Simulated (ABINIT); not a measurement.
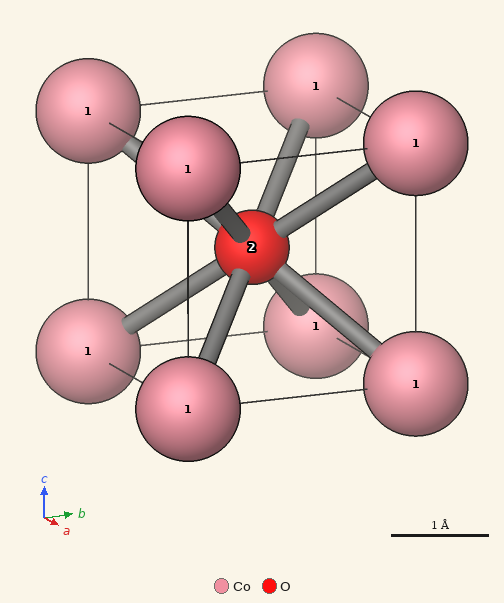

Figure 1. The structure as given in the input (ball-and-stick view of the cell of the calculation, seen slightly off an axis; atoms are numbered from 1 in the order of the input). An atom can appear more than once, as a periodic image. Near neighbours in the periodic cell (some may lie outside the picture): Co has 8 O at 2.23 Å; O has 8 Co at 2.23 Å.

## Single-point calculation of CoO (part 1 of 2)

System: CoO (2 atoms in the cell).
Method: Kohn-Sham DFT of a periodic cell, PBE, JTH PAW PBE v2.0, spin-polarised (ABINIT 10.8.3).

The structure was built on a prototype by a generator; it need not be a known phase.

### Log
```
.Version 10.8.3 of ABINIT
 Symmetries : space group Pm -3 m (#221); Bravais cP (primitive cubic)
================================================================================
 Values of the parameters that define the memory need of the present run
     intxc =       0    ionmov =       0      iscf =      17    lmnmax =      18
     lnmax =       6     mgfft =      24  mpssoang =       3    mqgrid =    3001
     natom =       2  nloc_mem =       2    nspden =       2   nspinor =       1
    nsppol =       2      nsym =      48    n1xccc =       1    ntypat =       2
    occopt =       3   xclevel =       2
       mpw =         740          nfft =       13824          nkpt =          56
 PAW method is used; the additional fine FFT grid is defined by:
   mgfftf=        32    nfftf =     32768
================================================================================
================================================================================

--------------------------------------------------------------------------------
------------- Echo of variables that govern the present computation ------------
--------------------------------------------------------------------------------
 -outvars: echo values of preprocessed input variables --------
            acell      1.0000000000E+00  1.0000000000E+00  1.0000000000E+00 Bohr
              amu      5.89332000E+01  1.59994000E+01
             ecut      2.60000000E+01 Hartree
           enunit           2
                       outvar_i_n : Printing only first  50 k-points.
              ixc          11
                       outvar_i_n : Printing only first  50 k-points.
         kptrlatt       10    0    0      0   10    0      0    0   10
          kptrlen      4.85759072E+01
            natom           2
            nband          16
            ngfft          24      24      24
          ngfftdg          32      32      32
             nkpt          56
           nspden           2
           nsppol           2
            nstep         100
             nsym          48
           ntypat           2
                       prtocc : prtvol=0, do not print more k-points.
                       1.000000  1.000000  1.000000  1.000000  1.000000  1.000000
                       1.000000  1.000000  1.000000  1.000000  1.000000  1.000000
                       0.000000  0.000000  0.000000  0.000000
                       1.000000  1.000000  1.000000  1.000000  1.000000  1.000000
                       1.000000  1.000000  1.000000  1.000000  1.000000  1.000000
                       0.000000  0.000000  0.000000  0.000000
                       1.000000  1.000000  1.000000  1.000000  1.000000  1.000000
                       1.000000  1.000000  1.000000  1.000000  1.000000  1.000000
                       0.000000  0.000000  0.000000  0.000000
                       1.000000  1.000000  1.000000  1.000000  1.000000  1.000000
                       1.000000  1.000000  1.000000  1.000000  1.000000  1.000000
                       0.000000  0.000000  0.000000  0.000000
                       1.000000  1.000000  1.000000  1.000000  1.000000  1.000000
                       1.000000  1.000000  1.000000  1.000000  1.000000  1.000000
                       0.000000  0.000000  0.000000  0.000000
                       1.000000  1.000000  1.000000  1.000000  1.000000  1.000000
                       1.000000  1.000000  1.000000  1.000000  1.000000  1.000000
                       0.000000  0.000000  0.000000  0.000000
                       1.000000  1.000000  1.000000  1.000000  1.000000  1.000000
                       1.000000  1.000000  1.000000  1.000000  1.000000  0.000000
                       0.000000  0.000000  0.000000  0.000000
                       1.000000  1.000000  1.000000  1.000000  1.000000  1.000000
                       1.000000  1.000000  1.000000  1.000000  1.000000  0.000000
                       0.000000  0.000000  0.000000  0.000000
                       1.000000  1.000000  1.000000  1.000000  1.000000  1.000000
                       1.000000  1.000000  1.000000  1.000000  1.000000  0.000000
                       0.000000  0.000000  0.000000  0.000000
                       1.000000  1.000000  1.000000  1.000000  1.000000  1.000000
                       1.000000  1.000000  1.000000  1.000000  1.000000  0.000000
                       0.000000  0.000000  0.000000  0.000000
                       1.000000  1.000000  1.000000  1.000000  1.000000  1.000000
                       1.000000  1.000000  1.000000  1.000000  1.000000  0.000000
                       0.000000  0.000000  0.000000  0.000000
                       1.000000  1.000000  1.000000  1.000000  1.000000  1.000000
                       1.000000  1.000000  1.000000  1.000000  1.000000  0.000000
                       0.000000  0.000000  0.000000  0.000000
                       1.000000  1.000000  1.000000  1.000000  1.000000  1.000000
                       1.000000  1.000000  1.000000  1.000000  1.000000  0.000000
                       0.000000  0.000000  0.000000  0.000000
                       1.000000  1.000000  1.000000  1.000000  1.000000  1.000000
                       1.000000  1.000000  1.000000  1.000000  1.000000  0.000000
                       0.000000  0.000000  0.000000  0.000000
                       1.000000  1.000000  1.000000  1.000000  1.000000  1.000000
                       1.000000  1.000000  1.000000  1.000000  1.000000  0.000000
                       0.000000  0.000000  0.000000  0.000000
                       1.000000  1.000000  1.000000  1.000000  1.000000  1.000000
                       1.000000  1.000000  1.000000  1.000000  1.000000  0.000000
                       0.000000  0.000000  0.000000  0.000000
                       1.000000  1.000000  1.000000  1.000000  1.000000  1.000000
                       1.000000  1.000000  1.000000  1.000000  1.000000  0.000000
                       0.000000  0.000000  0.000000  0.000000
                       1.000000  1.000000  1.000000  1.000000  1.000000  1.000000
                       1.000000  1.000000  1.000000  1.000000  1.000000  0.000000
                       0.000000  0.000000  0.000000  0.000000
                       1.000000  1.000000  1.000000  1.000000  1.000000  1.000000
                       1.000000  1.000000  1.000000  1.000000  1.000000  0.000000
                       0.000000  0.000000  0.000000  0.000000
                       1.000000  1.000000  1.000000  1.000000  1.000000  1.000000
                       1.000000  1.000000  1.000000  1.000000  1.000000  0.000000
                       0.000000  0.000000  0.000000  0.000000
                       1.000000  1.000000  1.000000  1.000000  1.000000  1.000000
                       1.000000  1.000000  1.000000  1.000000  1.000000  0.000000
                       0.000000  0.000000  0.000000  0.000000
                       1.000000  1.000000  1.000000  1.000000  1.000000  1.000000
                       1.000000  1.000000  1.000000  1.000000  1.000000  0.000000
                       0.000000  0.000000  0.000000  0.000000
                       1.000000  1.000000  1.000000  1.000000  1.000000  1.000000
                       1.000000  1.000000  1.000000  1.000000  1.000000  0.000000
                       0.000000  0.000000  0.000000  0.000000
                       1.000000  1.000000  1.000000  1.000000  1.000000  1.000000
                       1.000000  1.000000  1.000000  1.000000  1.000000  0.000000
                       0.000000  0.000000  0.000000  0.000000
                       1.000000  1.000000  1.000000  1.000000  1.000000  1.000000
                       1.000000  1.000000  1.000000  1.000000  1.000000  0.000000
                       0.000000  0.000000  0.000000  0.000000
                       1.000000  1.000000  1.000000  1.000000  1.000000  1.000000
                       1.000000  1.000000  1.000000  1.000000  1.000000  0.000000
                       0.000000  0.000000  0.000000  0.000000
                       1.000000  1.000000  1.000000  1.000000  1.000000  1.000000
                       1.000000  1.000000  1.000000  1.000000  1.000000  0.000000
                       0.000000  0.000000  0.000000  0.000000
                       1.000000  1.000000  1.000000  1.000000  1.000000  1.000000
                       1.000000  1.000000  1.000000  1.000000  1.000000  0.000000
                       0.000000  0.000000  0.000000  0.000000
                       1.000000  1.000000  1.000000  1.000000  1.000000  1.000000
                       1.000000  1.000000  1.000000  1.000000  1.000000  0.000000
                       0.000000  0.000000  0.000000  0.000000
                       1.000000  1.000000  1.000000  1.000000  1.000000  1.000000
                       1.000000  1.000000  1.000000  1.000000  1.000000  0.000000
                       0.000000  0.000000  0.000000  0.000000
                       1.000000  1.000000  1.000000  1.000000  1.000000  1.000000
                       1.000000  1.000000  1.000000  1.000000  1.000000  0.000000
                       0.000000  0.000000  0.000000  0.000000
                       1.000000  1.000000  1.000000  1.000000  1.000000  1.000000
                       1.000000  1.000000  1.000000  1.000000  1.000000  0.000000
                       0.000000  0.000000  0.000000  0.000000
                       1.000000  1.000000  1.000000  1.000000  1.000000  1.000000
                       1.000000  1.000000  1.000000  1.000000  1.000000  0.000000
                       0.000000  0.000000  0.000000  0.000000
                       1.000000  1.000000  1.000000  1.000000  1.000000  1.000000
                       1.000000  1.000000  1.000000  1.000000  1.000000  0.000000
                       0.000000  0.000000  0.000000  0.000000
                       1.000000  1.000000  1.000000  1.000000  1.000000  1.000000
                       1.000000  1.000000  1.000000  1.000000  1.000000  0.000000
                       0.000000  0.000000  0.000000  0.000000
                       1.000000  1.000000  1.000000  1.000000  1.000000  1.000000
                       1.000000  1.000000  1.000000  1.000000  1.000000  0.000000
                       0.000000  0.000000  0.000000  0.000000
                       1.000000  1.000000  1.000000  1.000000  1.000000  1.000000
                       1.000000  1.000000  1.000000  1.000000  1.000000  0.000000
                       0.000000  0.000000  0.000000  0.000000
                       1.000000  1.000000  1.000000  1.000000  1.000000  1.000000
                       1.000000  1.000000  1.000000  1.000000  1.000000  0.000000
                       0.000000  0.000000  0.000000  0.000000
                       1.000000  1.000000  1.000000  1.000000  1.000000  1.000000
                       1.000000  1.000000  1.000000  1.000000  1.000000  0.000000
                       0.000000  0.000000  0.000000  0.000000
                       1.000000  1.000000  1.000000  1.000000  1.000000  1.000000
                       1.000000  1.000000  1.000000  1.000000  1.000000  0.000000
                       0.000000  0.000000  0.000000  0.000000
                       1.000000  1.000000  1.000000  1.000000  1.000000  1.000000
                       1.000000  1.000000  1.000000  1.000000  1.000000  0.000000
                       0.000000  0.000000  0.000000  0.000000
                       1.000000  1.000000  1.000000  1.000000  1.000000  1.000000
                       1.000000  1.000000  1.000000  1.000000  1.000000  0.000000
                       0.000000  0.000000  0.000000  0.000000
                       1.000000  1.000000  1.000000  1.000000  1.000000  1.000000
                       1.000000  1.000000  1.000000  1.000000  1.000000  0.000000
                       0.000000  0.000000  0.000000  0.000000
                       1.000000  1.000000  1.000000  1.000000  1.000000  1.000000
                       1.000000  1.000000  1.000000  1.000000  1.000000  0.000000
                       0.000000  0.000000  0.000000  0.000000
                       1.000000  1.000000  1.000000  1.000000  1.000000  1.000000
                       1.000000  1.000000  1.000000  1.000000  1.000000  0.000000
                       0.000000  0.000000  0.000000  0.000000
                       1.000000  1.000000  1.000000  1.000000  1.000000  1.000000
                       1.000000  1.000000  1.000000  1.000000  1.000000  0.000000
                       0.000000  0.000000  0.000000  0.000000
                       1.000000  1.000000  1.000000  1.000000  1.000000  1.000000
                       1.000000  1.000000  1.000000  1.000000  1.000000  0.000000
                       0.000000  0.000000  0.000000  0.000000
                       1.000000  1.000000  1.000000  1.000000  1.000000  1.000000
                       1.000000  1.000000  1.000000  1.000000  1.000000  0.000000
                       0.000000  0.000000  0.000000  0.000000
                       1.000000  1.000000  1.000000  1.000000  1.000000  1.000000
                       1.000000  1.000000  1.000000  1.000000  1.000000  0.000000
                       0.000000  0.000000  0.000000  0.000000
                       1.000000  1.000000  1.000000  1.000000  1.000000  1.000000
                       1.000000  1.000000  1.000000  1.000000  1.000000  0.000000
                       0.000000  0.000000  0.000000  0.000000
                       prtocc : prtvol=0, do not print more k-points.
           occopt           3
        pawecutdg      4.80000000E+01 Hartree
         pawxcdev           0
        prtebands           0
           prteig           0
           prtpot           1
         prtvclmb           1
           prtvha           1
            prtwf           0
            rprim      4.8575907220E+00  0.0000000000E+00  0.0000000000E+00
                       0.0000000000E+00  4.8575907220E+00  0.0000000000E+00
                       0.0000000000E+00  0.0000000000E+00  4.8575907220E+00
          spgroup         221
           spinat      0.0000000000E+00  0.0000000000E+00  5.0000000000E+00
                       0.0000000000E+00  0.0000000000E+00  0.0000000000E+00
           tolvrs      1.00000000E-09
           tsmear      1.83746611E-03 Hartree
            typat      1  2
           useylm           1
                       outvars : Printing only first  50 k-points.
           xangst      0.0000000000E+00  0.0000000000E+00  0.0000000000E+00
                       1.2852631541E+00  1.2852631541E+00  1.2852631541E+00
            xcart      0.0000000000E+00  0.0000000000E+00  0.0000000000E+00
                       2.4287953610E+00  2.4287953610E+00  2.4287953610E+00
             xred      0.0000000000E+00  0.0000000000E+00  0.0000000000E+00
                       5.0000000000E-01  5.0000000000E-01  5.0000000000E-01
            znucl       27.00000    8.00000

================================================================================

 chkinp: Checking input parameters for consistency.

================================================================================
== DATASET  1 ==================================================================
```

The PBE single point behind this (2 atoms in its input): command `abinit run.abi > log 2>&1`.
